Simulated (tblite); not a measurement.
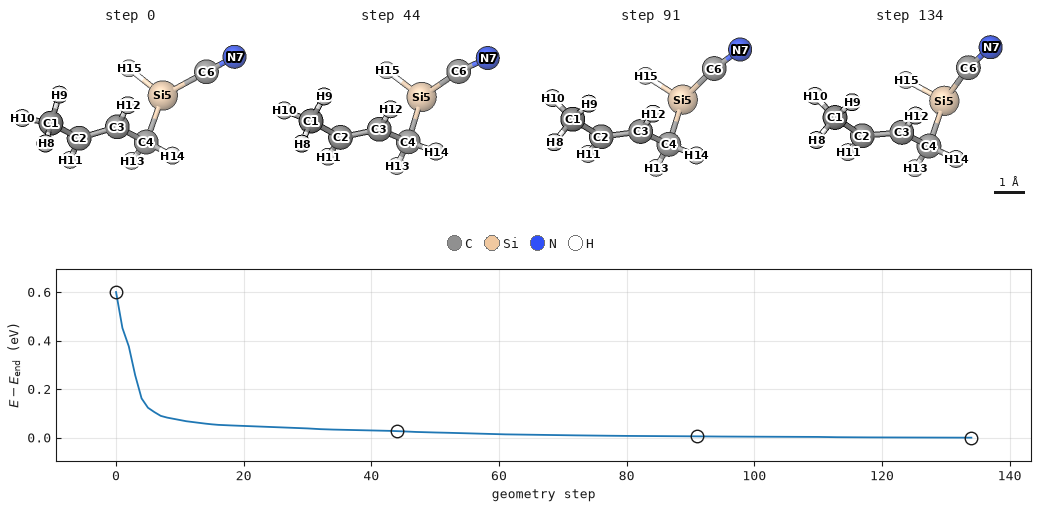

Frames of a relaxation of C5H8NSi (charge −1), marked on the history of the run. A ball-and-stick model, seen at a tilt.

These are results of tblite 0.8.0, GFN2-xTB geometry optimisation, gas phase, not measurements. 

**Describe the path.**

Over 134 geometry steps the energy falls by 0.600 eV. N7 moves most after the best rigid fit: 0.92 Å. Largest moves by element: N 0.92 Å, H 0.86 Å, C 0.66 Å, Si 0.31 Å. Near-neighbour distances that change, for instance: C4–Si5 1.881 → 1.944 Å, C3–C4 1.497 → 1.461 Å, C1–C2 1.463 → 1.498 Å, C1–H10 1.118 → 1.095 Å. Bond angles that change, for instance: C6–Si5–H15 115.9° → 100.9°, Si5–C6–N7 179.3° → 164.4°, C4–Si5–C6 114.3° → 102.6°. Among other motions, groups turn about C1–C2 by about 20°. The run took 1.3 s on 1 thread of Intel(R) Xeon(R) Processor, on a shared host. From step 0 to 44: C and H atoms move most (0.27 Å), energy −0.573 eV. From step 44 to 91: H10 moves most (0.49 Å), energy −0.022 eV. From step 91 to 134: N7 moves most (0.42 Å), energy −0.006 eV.

```
step  E − E(0), eV
   0        0.0000
   1       -0.1483
   2       -0.2240
   3       -0.3430
   4       -0.4383
   5       -0.4769
   6       -0.4948
   7       -0.5104
   8       -0.5175
   9       -0.5227
  10       -0.5280
  17       -0.5489
  23       -0.5545
  30       -0.5622
  36       -0.5680
  43       -0.5723
  49       -0.5783
  56       -0.5829
  62       -0.5871
  69       -0.5899
  75       -0.5916
  82       -0.5935
  88       -0.5945
  95       -0.5957
 101       -0.5963
 108       -0.5967
 114       -0.5987
 121       -0.5994
 127       -0.5999
 134       -0.6003
```
